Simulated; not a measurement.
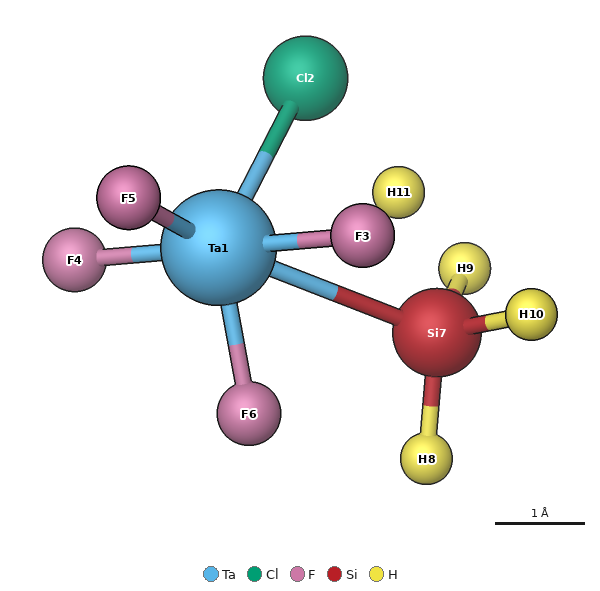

*The structure as given in the input (ball-and-stick view, seen at a tilt; atoms are numbered from 1 in the order of the input). Sticks mark near contacts.*

Bond lengths as drawn: Cl–Ta 2.82 Å, F–Ta 1.93 Å, H–Si 1.46 Å and Si–Ta 2.86 Å.

## Run report: TaSiH$_{4}$ClF$_{4}$, geometry relaxation (part 1 of 2)

System: TaSiH$_{4}$ClF$_{4}$.
Method: RKS PBE/def2-SVP.

The input holds or restrains some coordinates. It belongs to a series of runs on one base structure; here: pulled along the bonds that form and break, towards end A. Figures and captions count atoms from 1; the log counts them from 0 in places.

## Input file
```yaml
crystal:
  periodic: [false, false, false]
  atoms:
    - { symbol: Ta, position_ang: [0.0, 0.0, 0.0] }
    - { symbol: Cl, position_ang: [2.82, 0.0, 0.0] }
    - { symbol: F, position_ang: [0.0, 0.0, 1.93] }
    - { symbol: F, position_ang: [0.0, 0.0, -1.93] }
    - { symbol: F, position_ang: [-0.965, 1.6714, 0.0] }
    - { symbol: F, position_ang: [-0.965, -1.6714, 0.0] }
    - { symbol: Si, position_ang: [0.9018, -2.2972, 1.4454] }
    - { symbol: H, position_ang: [0.0835, -3.4515, 1.0858] }
    - { symbol: H, position_ang: [2.2969, -2.5672, 1.1102] }
    - { symbol: H, position_ang: [0.7861, -2.0472, 2.8792] }
    - { symbol: H, position_ang: [2.261, -1.3294, 0.8365] }
basis:
  gaussian: { orbitals: def2-SVP }
hamiltonian:
  xc: pbe
relax:
  f_tol: 0.15
  max_steps: 25
  restrain:
    - { distance: [0, 6], at: 3.76, k: 30.0 }
    - { distance: [10, 1], at: 2.57, k: 30.0 }
    - { distance: [0, 1], at: 2.47, k: 30.0 }
    - { distance: [10, 6], at: 1.46, k: 30.0 }
output:
  orbitals: {}
```

Run on 4 threads of Arm Neoverse V2, 24 GiB of memory available, shared host.

Launched with:
```bash
dft run input.yaml --threads 4 --pin off --max-ram 5120MiB --backend cpu --events-out ev --progress --plain --runs-dir out
```

## Output
```
The last accepted step is kept in [file] (removed where the run ends without a failure and the disk answers)
Engine: dft, aarch64-unknown-linux-gnu
Functional definition: PBE
  parameter kappa = 0.804
  parameter beta = 0.06672455060314922
  exchange = pbe_x(kappa = kappa, mu = beta*pi^2/3)
  correlation = pbe_c(beta = beta)
1519 factors; their error is unknown
mean field evaluation 1: about -32845.3961 eV, gradient 7.2e1 eV
mean field evaluation 2: about -32624.2689 eV, gradient 3.3e2 eV
mean field evaluation 4: about -32851.5300 eV, gradient 4.5e1 eV
mean field evaluation 8: about -32855.5081 eV, gradient 4.2e-1 eV
mean field evaluation 16: about -32855.4053 eV, gradient 2.3e-3 eV
mean field -32855.40529350 eV, -1207.4138743427 hartree, gradient 4.5e-5 eV, S^2 0.000000; 2 other end points of the search recorded, 0 dependent functions left out
the calculation of the forces begins
reference -32855.40535734 eV, -1207.4138766886 hartree; 42, 42 occupied and 102, 102 virtual orbitals, 1519 factors
relax step   1: F+E_penalty+E_count = -32855.40529350 eV  Δ(F+E_penalty+E_count) = +0.000e0 eV  max|allowed force component| = 2.758e0 eV/Å  E_restraint = 27.71331460 eV  max|allowed force component, restraints' pulls added| = 2.631e1 eV/Å  Δτ_max = 0.0000 Å  (59 SCF iters, accepted)
  distance Ta 0 - Si 6 = 2.8600 Å
  distance H 10 - Cl 1 = 1.6672 Å
  distance Ta 0 - Cl 1 = 2.8200 Å
  distance H 10 - Si 6 = 1.7762 Å
these checks for a lower state are left out or cut short: starts, cluster_reference, orbital_swaps, neighbouring_geometries, increment
1519 factors; their error is unknown
mean field evaluation 32: about -32854.9938 eV, gradient 4.4e0 eV
mean field -32855.23729602 eV, -1207.4077005490 hartree, gradient 1.7e-5 eV, S^2 0.000000; 0 other end points of the search recorded, 0 dependent functions left out
[... from here on the field's lines of each further geometry are left out, up to the last ...]
relax step   2: F+E_penalty+E_count = -32855.23729602 eV  Δ(F+E_penalty+E_count) = +1.680e-1 eV  max|allowed force component| = 4.119e0 eV/Å  E_restraint = 12.53077644 eV  max|allowed force component, restraints' pulls added| = 1.616e1 eV/Å  Δτ_max = 0.1951 Å  (45 SCF iters, accepted)
relax step   3: F+E_penalty+E_count = -32855.53408168 eV  Δ(F+E_penalty+E_count) = -2.968e-1 eV  max|allowed force component| = 4.823e0 eV/Å  E_restraint = 3.49248172 eV  max|allowed force component, restraints' pulls added| = 8.224e0 eV/Å  Δτ_max = 0.1948 Å  (44 SCF iters, accepted)
relax step   4: F+E_penalty+E_count = -32856.74320635 eV  Δ(F+E_penalty+E_count) = -1.209e0 eV  max|allowed force component| = 3.770e0 eV/Å  E_restraint = 0.50623503 eV  max|allowed force component, restraints' pulls added| = 3.195e0 eV/Å  Δτ_max = 0.1949 Å  (39 SCF iters, accepted)
relax step   5: F+E_penalty+E_count = -32858.01432465 eV  Δ(F+E_penalty+E_count) = -1.271e0 eV  max|allowed force component| = 1.748e0 eV/Å  E_restraint = 0.13438274 eV  max|allowed force component, restraints' pulls added| = 2.435e0 eV/Å  Δτ_max = 0.1950 Å  (35 SCF iters, accepted)
relax step   6: F+E_penalty+E_count = -32858.75661993 eV  Δ(F+E_penalty+E_count) = -7.423e-1 eV  max|allowed force component| = 1.504e0 eV/Å  E_restraint = 0.10060206 eV  max|allowed force component, restraints' pulls added| = 1.493e0 eV/Å  Δτ_max = 0.1981 Å  (36 SCF iters, accepted)
relax step   7: F+E_penalty+E_count = -32859.24990929 eV  Δ(F+E_penalty+E_count) = -4.933e-1 eV  max|allowed force component| = 1.441e0 eV/Å  E_restraint = 0.07220506 eV  max|allowed force component, restraints' pulls added| = 1.054e0 eV/Å  Δτ_max = 0.1937 Å  (30 SCF iters, accepted)
relax step   8: F+E_penalty+E_count = -32859.56164901 eV  Δ(F+E_penalty+E_count) = -3.117e-1 eV  max|allowed force component| = 1.484e0 eV/Å  E_restraint = 0.04940139 eV  max|allowed force component, restraints' pulls added| = 4.870e-1 eV/Å  Δτ_max = 0.2000 Å  (36 SCF iters, accepted)
relax step   9: F+E_penalty+E_count = -32859.61835358 eV  Δ(F+E_penalty+E_count) = -5.670e-2 eV  max|allowed force component| = 1.342e0 eV/Å  E_restraint = 0.04240824 eV  max|allowed force component, restraints' pulls added| = 2.542e-1 eV/Å  Δτ_max = 0.1999 Å  (36 SCF iters, accepted)
relax step  10: F+E_penalty+E_count = -32859.64964025 eV  Δ(F+E_penalty+E_count) = -3.129e-2 eV  max|allowed force component| = 1.334e0 eV/Å  E_restraint = 0.03934229 eV  max|allowed force component, restraints' pulls added| = 1.038e-1 eV/Å  Δτ_max = 0.1998 Å  (36 SCF iters, accepted)
relax step  11: F+E_penalty+E_count = -32859.66730643 eV  Δ(F+E_penalty+E_count) = -1.767e-2 eV  max|allowed force component| = 1.264e0 eV/Å  E_restraint = 0.04027577 eV  max|allowed force component, restraints' pulls added| = 4.370e-1 eV/Å  Δτ_max = 0.1960 Å  (37 SCF iters, accepted)
relax step  12: F+E_penalty+E_count = -32859.67217420 eV  Δ(F+E_penalty+E_count) = -4.868e-3 eV  max|allowed force component| = 1.231e0 eV/Å  E_restraint = 0.04069579 eV  max|allowed force component, restraints' pulls added| = 4.154e-1 eV/Å  Δτ_max = 0.0955 Å  (32 SCF iters, accepted)
relax step  13: F+E_penalty+E_count = -32859.68017324 eV  Δ(F+E_penalty+E_count) = -7.999e-3 eV  max|allowed force component| = 1.264e0 eV/Å  E_restraint = 0.04057627 eV  max|allowed force component, restraints' pulls added| = 2.125e-1 eV/Å  Δτ_max = 0.0697 Å  (31 SCF iters, accepted)
relax step  14: F+E_penalty+E_count = -32859.68800759 eV  Δ(F+E_penalty+E_count) = -7.834e-3 eV  max|allowed force component| = 1.270e0 eV/Å  E_restraint = 0.03873685 eV  max|allowed force component, restraints' pulls added| = 1.152e-1 eV/Å  Δτ_max = 0.0911 Å  (31 SCF iters, accepted)
relax step  15: F+E_penalty+E_count = -32859.69672571 eV  Δ(F+E_penalty+E_count) = -8.718e-3 eV  max|allowed force component| = 1.183e0 eV/Å  E_restraint = 0.04828715 eV  max|allowed force component, restraints' pulls added| = 2.949e-1 eV/Å  Δτ_max = 0.1618 Å  (36 SCF iters, rejected (line search))
the calculation of the forces begins
reference -32859.69226106 eV, -1207.5714174947 hartree; 42, 42 occupied and 102, 102 virtual orbitals, 1519 factors
relax step  16: F+E_penalty+E_count = -32859.69219344 eV  Δ(F+E_penalty+E_count) = -4.186e-3 eV  max|allowed force component| = 1.265e0 eV/Å  E_restraint = 0.03876163 eV  max|allowed force component, restraints' pulls added| = 5.665e-2 eV/Å  Δτ_max = 0.0792 Å  (30 SCF iters, accepted)
  distance Ta 0 - Si 6 = 3.7543 Å
  distance H 10 - Cl 1 = 2.5796 Å
  distance Ta 0 - Cl 1 = 2.4275 Å
  distance H 10 - Si 6 = 1.4855 Å
1519 factors; their error is unknown
mean field evaluation 160: about -32859.6922 eV, gradient 1.9e-1 eV
```

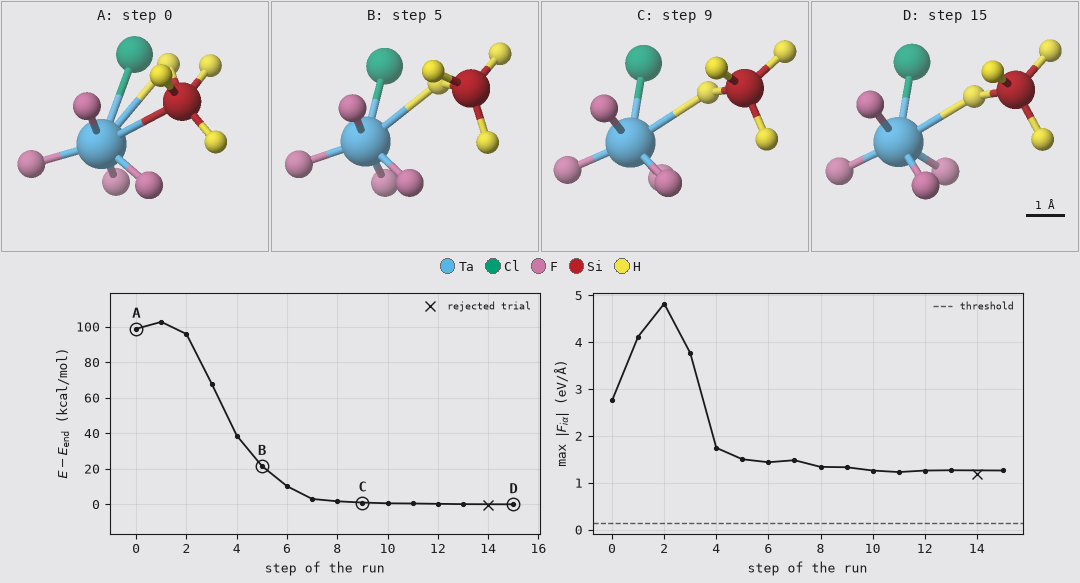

*Frames of the restrained relaxation (ball-and-stick view, seen at a tilt) above the curves, on which the letters mark them (the first geometry is step 0 here and step 1 in the log).*

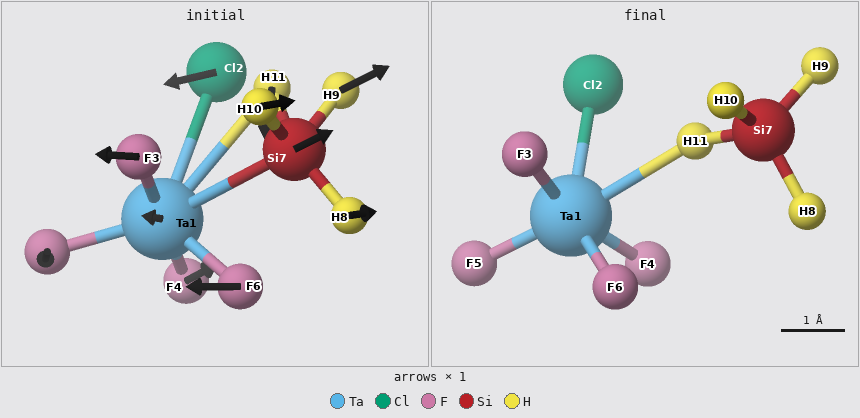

*Before (left) and after (right) the restrained relaxation, at one scale (ball-and-stick view, seen at a tilt). The black arrows give the displacements, at true length.*

After 15 geometry steps the energy has fallen by 98.9 kcal/mol. Largest force component: 2.8 eV/Å at the start, 1.3 eV/Å at the end. The line search rejected the trial step at point 14 (counted from 0) and went back. H11 moves most after the best rigid fit: 0.95 Å. Largest moves by element: H 0.95 Å, F 0.92 Å, Cl 0.88 Å, Si 0.70 Å, Ta 0.36 Å. Distances before and after: Ta1–Si7 2.860 → 3.754 Å, Ta1–Cl2 2.820 → 2.427 Å, Ta1–H11 2.753 → 2.417 Å, Si7–H11 1.776 → 1.486 Å. Bonds break: Ta1–Si7 (2.86 → 3.75 Å). Among the angles that change: Ta1–H11–Si7 74.9° → 147.3°, H9–Si7–H11 44.8° → 105.6°, H8–Si7–H11 140.8° → 109.2°. (Atoms are counted from 1 in the order of the input.)

```
mean field -32859.69219344 eV, -1207.5714150095 hartree, gradient 2.4e-5 eV, S^2 0.000000; 1 other end points of the search recorded, 0 dependent functions left out
the calculation of the forces begins
reference -32859.69226106 eV, -1207.5714174947 hartree; 42, 42 occupied and 102, 102 virtual orbitals, 1519 factors
Total energy: -32859.69226106 eV, -1207.5714174947 hartree
Atom 0 at    -0.022764     0.343881    -0.006065 Å, force     1.264780     0.064871     0.063963 eV/Å
Atom 1 at     2.370199     0.745596     0.064628 Å, force    -1.116151     0.078486    -0.138280 eV/Å
Atom 2 at    -0.068751     0.770304     1.838063 Å, force     0.000740    -0.007876     0.006179 eV/Å
Atom 3 at     0.252468    -0.574866    -1.639469 Å, force    -0.000310     0.008561     0.031001 eV/Å
Atom 4 at    -0.856374     1.865150    -0.672420 Å, force     0.020050    -0.038113     0.014885 eV/Å
Atom 5 at    -1.351989    -0.938999     0.371044 Å, force     0.040239     0.035530    -0.006164 eV/Å
Atom 6 at     1.370570    -2.804599     1.490656 Å, force    -0.014482    -0.527369     0.300509 eV/Å
Atom 7 at     0.409869    -3.756582     0.844877 Å, force     0.011174     0.006841     0.000742 eV/Å
Atom 8 at     2.786856    -3.285083     1.368041 Å, force    -0.023261    -0.003050     0.006451 eV/Å
Atom 9 at     1.003378    -2.553587     2.922921 Å, force     0.001310    -0.005067    -0.021991 eV/Å
Atom 10 at     1.325838    -1.503715     0.774824 Å, force    -0.184089     0.387185    -0.257295 eV/Å
Dipole moment:    -0.002093    -0.261191     0.115663 e Å
```

## Trajectory as extended XYZ (Å, eV, eV/Å), 16 frames, from step=1 to step=16
```
11
Properties=species:S:1:pos:R:3:forces:R:3 step=1 energy=-32855.40529
Ta    0.0000    0.0000    0.0000    1.3369  -2.7578  -0.1281
Cl    2.8200    0.0000    0.0000   -1.1226   0.3588  -0.0146
F     0.0000    0.0000    1.9300   -0.9453   1.8193   0.0886
F     0.0000    0.0000   -1.9300    0.3608  -0.1318   0.9731
F    -0.9650    1.6714    0.0000    0.4732  -0.5565   0.5255
F    -0.9650   -1.6714    0.0000   -1.2975   1.8315  -0.9413
Si    0.9018   -2.2972    1.4454   -0.4104   0.8183  -0.1409
H     0.0835   -3.4515    1.0858    0.0196  -0.7726  -0.4051
H     2.2969   -2.5672    1.1102    2.0157  -1.0480   0.2666
H     0.7861   -2.0472    2.8792    0.2347  -0.0161   0.7055
H     2.2610   -1.3294    0.8365   -0.6653   0.4549  -0.9295
11
Properties=species:S:1:pos:R:3:forces:R:3 step=2 energy=-32855.23730
Ta    0.0337    0.1004   -0.0709    1.9815  -4.1194   3.0413
Cl    2.7705    0.1319   -0.0806   -1.7249   0.8123  -0.4005
F    -0.0083    0.0202    1.9139   -0.5832   1.3872  -1.2988
F     0.0045    0.0013   -1.9382    0.1253  -0.0359  -0.4137
F    -0.9678    1.6816    0.0043    0.0075   0.0902   0.1360
F    -0.9650   -1.6334   -0.0091   -0.0622   2.6756  -0.9109
Si    0.9818   -2.4186    1.5240   -0.9751   1.0195  -0.0373
H     0.0825   -3.4667    1.0814   -0.0608  -0.6323  -0.6426
H     2.3330   -2.5853    1.1126    2.9157  -2.0915   0.3954
H     0.7899   -2.0482    2.8978    0.2583   0.0593   1.1059
H     2.1644   -1.4758    0.9219   -1.8821   0.8350  -0.9748
11
Properties=species:S:1:pos:R:3:forces:R:3 step=3 energy=-32855.53408
Ta    0.0914    0.1911   -0.1088    1.7636  -4.8235   3.7676
Cl    2.6928    0.2841   -0.1742   -2.2042   0.7485  -0.3110
F    -0.0127    0.0385    1.8837   -0.2136   1.0873  -1.8379
F     0.0038    0.0022   -1.9521   -0.0268   0.0191  -0.7816
F    -0.9721    1.6885    0.0013   -0.3081   0.7521  -0.1132
F    -0.9504   -1.5782   -0.0250    0.8665   3.0553  -0.7354
Si    1.0470   -2.5510    1.6168   -0.8414   0.0085   0.1592
H     0.0779   -3.4765    1.0665   -0.1969  -0.3631  -0.6863
H     2.3847   -2.6367    1.1261    2.7982  -2.6592   0.5772
H     0.7938   -2.0458    2.9241    0.1700   0.1786   1.3026
H     2.0633   -1.6084    0.9989   -1.8072   1.9965  -1.3413
11
Properties=species:S:1:pos:R:3:forces:R:3 step=4 energy=-32856.74321
Ta    0.1221    0.2304   -0.1160    0.8671  -3.7698   2.5511
Cl    2.5942    0.4008   -0.2357   -1.8446   0.5109  -0.0944
F    -0.0140    0.0714    1.8288    0.0439   0.7507  -1.2512
F    -0.0009    0.0044   -1.9673   -0.0394   0.1458  -0.4736
F    -0.9761    1.7104   -0.0103   -0.0805   0.5970  -0.2796
F    -0.9139   -1.4823   -0.0476    0.9586   2.3954  -0.4803
Si    1.1181   -2.7046    1.7135   -0.0896  -0.2362   0.0131
H     0.0695   -3.4830    1.0428   -0.0790  -0.0533  -0.3952
H     2.4662   -2.7387    1.1619    1.8400  -2.2996   0.7585
H     0.8024   -2.0456    2.9631    0.1300   0.0214   0.8589
H     1.9516   -1.6556    1.0239   -1.7065   1.9378  -1.2074
```

Timing: the PBE/def2-SVP relaxation behind this (11 atoms in its input) needed 43 s on 4 threads of Arm Neoverse V2. The machine was shared, so the time is rough. The program was a development build.
